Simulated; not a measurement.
Single-point calculation, with input and output: AlN

AlN (2 atoms in the cell), computed with DFT, PBE, dispersion d4, paw_fr, spin-orbit coupling.

The structure was made by a generator, so it may or may not be a known phase.

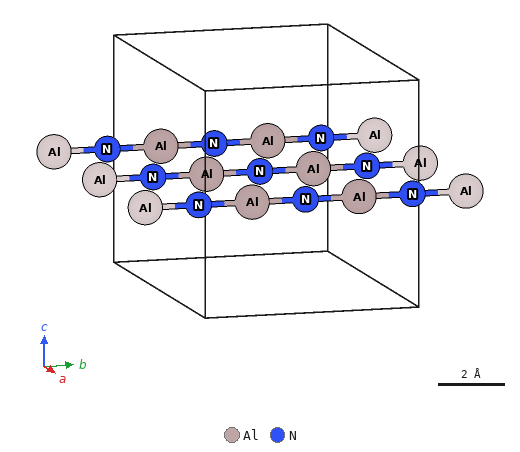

Figure 1. The input geometry (ball-and-stick view of the 2 × 2 repeat of the cell, with the vacuum cut short, seen slightly off an axis; neighbours outside the cell are drawn fainter).

### The input
```yaml
crystal:
  lattice:
    - [4.9579444217, 0.0, 0.0]
    - [0.0, 3.3760693843, 0.0]
    - [0.0, 0.0, 23.8]
  atoms:
    - { symbol: Al, position: [0.0, 0.4401, 0.2941176471] }
    - { symbol: "N", position: [0.0, 0.9401, 0.2941176471] }
  periodic: [true, true, false]
basis:
  ecutwfc: 420
kpoints:
  mp_grid: { grid: [6, 8, 1] }
hamiltonian:
  xc: pbe
  dispersion: d4
  pseudopotentials: { kind: paw_fr }
scf:
  occupations: { method: gaussian, width: 0.02 }
output:
  forces: true
  eigenvalues: true
  stress: true
magnetization:
  noncollinear: true
  spin_orbit: true
```

Hardware: 1 thread of Arm Neoverse V1, 24 GiB of memory available, shared host.

Launch command:
```bash
dft run input.yaml --threads 1 --pin off --max-ram 2048MiB --backend cpu --events-out ev --progress --plain --runs-dir out
```

### Log
```
Engine: dft, aarch64-unknown-linux-gnu
Pseudopotentials: kind: paw_fr
Pseudopotential: Al, paw_fr, valence charge 3, recommended cutoff 420 eV (normal), Al.paw#standard-fr
Pseudopotential: N, paw_fr, valence charge 5, recommended cutoff 420 eV (normal), N.paw#standard-fr
Functional definition: PBE
  parameter kappa = 0.804
  parameter beta = 0.06672455060314922
  exchange = pbe_x(kappa = kappa, mu = beta*pi^2/3)
  correlation = pbe_c(beta = beta)
non-collinear run that drives no moment, with spin-orbit: no starting moment large enough to seed its density (crystal.atoms[].spin), no starting occupations that ask for one, no magnetisation constraint and no magnetic field, so the semilocal B_xc is pinned to zero
Crystal: 2 atoms, lattice volume = 398.373 Å³
Basis set: ecut = 420 eV, 7777 PW (Γ), exchange–correlation on 72×48×320 points (8 copies of the dense FFT grid, shifted against one another)
Bands: 16, of which v1, the nominal top of the filled ones, is band 8 counted from 1 (7 counted from 0)
Symmetry: 8 space group operations + 8 with time reversal
Magnetic group: BNS 47.250 (UNI 348), of the structure as read, at distance tolerance 7.4e-5 Å
k-points: 20 of 48
Projection manifold: j_resolved (fully-relativistic pseudo-atomic orbitals)
Non-local potential: Al, projectors of the file, l = 0: 2, l = 1: 4, l = 2: 2
Non-local potential: N, projectors of the file, l = 0: 2, l = 1: 4, l = 2: 2
PAW form: soft (Blöchl's): semilocal exchange-correlation on the pseudo side does not see the compensation charge
PAW one-centre angular grid: Al, 110 points (default); XC on 64 Gauss nodes
PAW one-centre angular grid: N, 110 points (default); XC on 64 Gauss nodes
Initial density: superposition of atomic densities (neutral atoms: chi_scale 0, normalization atom)
Initial wavefunctions: pseudopotential atomic-orbital guess
Functional: x = pbe(κ = 0.804, μ = 0.2195149727645171), c = pbe(β = 0.06672455060314922)
SCF iter   1: F=—  HF=-926.079708 eV  |F-HF|=—  |Δ(HF+E_count)|=         —  Δρ=5.64e-2  dr2=1.90e1  dr2_m=0.00e0 (ungated)  ethr=3.10e-3  |M|=0.00e0 ∫|m|=0.00e0 μB  |m|>n=0.0e0 m-floor=0.0e0 τ_xc=0.0e0  β_m=0.30  ⟨swp⟩=13.4  Hψ=1683  notcnv=0
preconditioner: auto → Resta (q_TF=auto, 1.422 Å⁻¹)  ε∞=1.2  [insulator: Δε(μ)=5.799 eV  Ē_g=10.657 eV  σ=0.020 eV  W_gap=1.00  n_scr=20 (ndim 8)  ℏωp=4.6 eV  f_vac=0.757  D(μ)=0.00/eV (n_scr^D=0)  ε∞_Penn≈1.2  vacuum switching on, ρ_ref=8.2e-3 e/Å³]
spin=Noncollinear: Resta preconditioning applied to the charge; magnetization (m_x, m_y, m_z) channels mix plain (no charge-response kernel on spin).
SCF iter   2: F=—  HF=-920.954434 eV  |F-HF|=—  |Δ(HF+E_count)|=    5.13e0  Δρ=1.49e-2  dr2=6.83e-1  dr2_m=0.00e0 (ungated)  ethr=3.10e-3  |M|=0.00e0 ∫|m|=0.00e0 μB  |m|>n=0.0e0 m-floor=0.0e0 τ_xc=0.0e0  β_m=0.31  ⟨swp⟩=4.0  Hψ=528  notcnv=0  defer=50
SCF iter   3: F=—  HF=-920.826084 eV  |F-HF|=—  |Δ(HF+E_count)|=   1.28e-1  Δρ=1.03e-2  dr2=2.69e-1  dr2_m=0.00e0 (ungated)  ethr=3.10e-3  |M|=0.00e0 ∫|m|=0.00e0 μB  |m|>n=0.0e0 m-floor=0.0e0 τ_xc=0.0e0  β_m=0.59  ⟨swp⟩=1.6  Hψ=192  notcnv=0  defer=50
SCF iter   4: F=—  HF=-920.758314 eV  |F-HF|=—  |Δ(HF+E_count)|=   6.78e-2  Δρ=8.49e-4  dr2=5.70e-3  dr2_m=0.00e0 (ungated)  ethr=3.10e-3  |M|=0.00e0 ∫|m|=0.00e0 μB  |m|>n=0.0e0 m-floor=0.0e0 τ_xc=0.0e0  β_m=0.76  ⟨swp⟩=3.1  Hψ=278  notcnv=0  defer=50
SCF iter   5: F=—  HF=-920.758117 eV  |F-HF|=—  |Δ(HF+E_count)|=   1.97e-4  Δρ=2.53e-4  dr2=4.00e-4  dr2_m=0.00e0 (ungated)  ethr=7.12e-5  |M|=0.00e0 ∫|m|=0.00e0 μB  |m|>n=0.0e0 m-floor=0.0e0 τ_xc=0.0e0  β_m=0.79  ⟨swp⟩=3.4  Hψ=330  notcnv=0  defer=50
SCF iter   6: F=—  HF=-920.758039 eV  |F-HF|=—  |Δ(HF+E_count)|=   7.79e-5  Δρ=1.81e-5  dr2=1.26e-6  dr2_m=0.00e0 (ungated)  ethr=5.00e-6  |M|=0.00e0 ∫|m|=0.00e0 μB  |m|>n=0.0e0 m-floor=0.0e0 τ_xc=0.0e0  β_m=0.81  ⟨swp⟩=2.5  Hψ=190  notcnv=0  defer=50
SCF iter   7: F=—  HF=-920.758045 eV  |F-HF|=—  |Δ(HF+E_count)|=   5.89e-6  Δρ=4.14e-6  dr2=5.69e-8  dr2_m=0.00e0 (ungated)  ethr=1.25e-9  |M|=0.00e0 ∫|m|=0.00e0 μB  |m|>n=0.0e0 m-floor=0.0e0 τ_xc=0.0e0  β_m=0.87  ⟨swp⟩=19.6  Hψ=1526  notcnv=0
SCF iter   8: F=-920.758045 eV  HF=-920.758045 eV  |F-HF|=1.79e-9  |Δ(HF+E_count)|=   6.54e-8  Δρ=7.17e-7  dr2=3.27e-9  dr2_m=0.00e0 (ungated)  ethr=7.12e-10  |M|=0.00e0 ∫|m|=0.00e0 μB  |m|>n=0.0e0 m-floor=0.0e0 τ_xc=0.0e0  ⟨swp⟩=2.4  Hψ=527  notcnv=0
SCF 1 converged in 8 iterations: F = -920.758045 eV  dr2 = 3.27e-9
  greatest PAW one-centre occupation: 0.791 electrons in one spin orbital (limit 2), on the N atom at site 1 (counted from 0), in its partial waves of l = 0
SCF converged after 8 iterations
Magnetization: |M| = 0.0000 μB,  M = (+0.0000, +0.0000, +0.0000) μB
Absolute magnetization: 0.0000 μB (∫|m|)
  site 0: m = (+0.0000, +0.0000, +0.0000) μB, |m| = 0.0000 μB  (R = 0.70 Å)
  site 1: m = (+0.0000, +0.0000, +0.0000) μB, |m| = 0.0000 μB  (R = 0.70 Å)
Free energy (F): -920.758045 eV
Harris-Foulkes:  -920.758045 eV  (|F-HF|=1.79e-9)
Internal energy: -920.758045 eV  (E = F + TS)
E sigma→0 (E₀):  -920.758045 eV
Fermi energy:    -4.448621 eV
--- Per-component energies (eV) ---
  E_band       = -77.633459
  E_kinetic    = 151.592080
  E_local      = -2267.696776  (includes V_loc(G=0)·N_el)
  E_nonlocal   = 56.679045
  E_hartree    = 1053.724498
  E_xc         = -97.857238
  E_vxc        = -102.425573  (∫ρ·V_xc dr)
  E_paw        = -595.174145  (= ΣΔE_a)
  E_vpaw       = -23.233091  (= ΣTr[D̂ρ^β])
  E_aug_tail   = 0.000096  (compensation charges beyond the density's cutoff)
  E_ewald      = 778.114350
  E_disp       = -0.139954  (pairwise vdW)
  E_smearing   = -0.000000  (= −TS)
  E_closure    = -0.000000  (closes the sum)
  Σ components = -920.758045   (vs F -920.758045, Δ=0.00e0)
--- Forces (eV/Å), atoms counted from 1 ---
  atom   1  Al     0.00000000    -0.00000000     0.00000000
  atom   2  N      0.00000000    -0.00000000     0.00000000
  max |Σ_I F_I| component: 4.76e-22 eV/Å
--- 2D stress c σ (N/m, compression-positive) ---
       -0.156706       0.000000       0.000000
        0.000000      -0.135420       0.000000
        0.000000       0.000000       0.000000
  P = ½ c Tr σ = -0.1461 N/m
--- Band table (eV; the first three rows and the last of 20) ---
  k-point 0: bands = ["-18.0021", "-18.0021", "-7.8112", "-7.8112", "-6.5050", "-6.5050", "-6.2629", "-6.2629", "-3.4926", "-3.4926", "-0.5203 (-0.5227°)", "-0.5203 (-0.5227°)", "-0.0681", "-0.0681", "0.5542", "0.5542"]
  k-point 1: bands = ["-17.9145", "-17.9145", "-8.2624", "-8.2624", "-6.3906", "-6.3906", "-6.1613", "-6.1613", "-3.0911", "-3.0911", "-0.4094 (-0.4108°)", "-0.4094 (-0.4108°)", "0.1479", "0.1479", "0.7081", "0.7081"]
  k-point 2: bands = ["-17.6873", "-17.6873", "-9.1814", "-9.1814", "-6.0800", "-6.0800", "-5.8890", "-5.8890", "-2.2032", "-2.2032", "-0.3023 (-0.3023°)", "-0.3023 (-0.3023°)", "0.7747", "0.7747", "1.1072", "1.1072"]
  k-point 19: bands = ["-17.3096", "-17.3096", "-10.2582", "-10.2582", "-5.5796", "-5.5796", "-5.4814", "-5.4814", "-1.4484", "-1.4484", "-0.7027", "-0.7027", "0.3280", "0.3280", "3.4120", "3.4120"]
  ° read free of the cell's end (the report's vacuum.weakly_bound_levels)
```

### Results in brief

- outcome: converged
- electrons treated: 8
- free energy: −920.7580 eV
- Fermi energy: −4.449 eV
- gap on the k-point mesh: 1.91 eV
- net moment of the cell: 0.00 μB
- integrated absolute moment: 0.00 μB
- largest force (length of the vector): under 0.001 eV/Å
- wall time: 25 s
- peak memory: 0.74 GiB

Settings chosen away from the usual ones: hamiltonian.dispersion set to d4; hamiltonian.pseudopotentials set to {"kind": "paw_fr"}; magnetization set to {"noncollinear": true, "spin_orbit": true}.
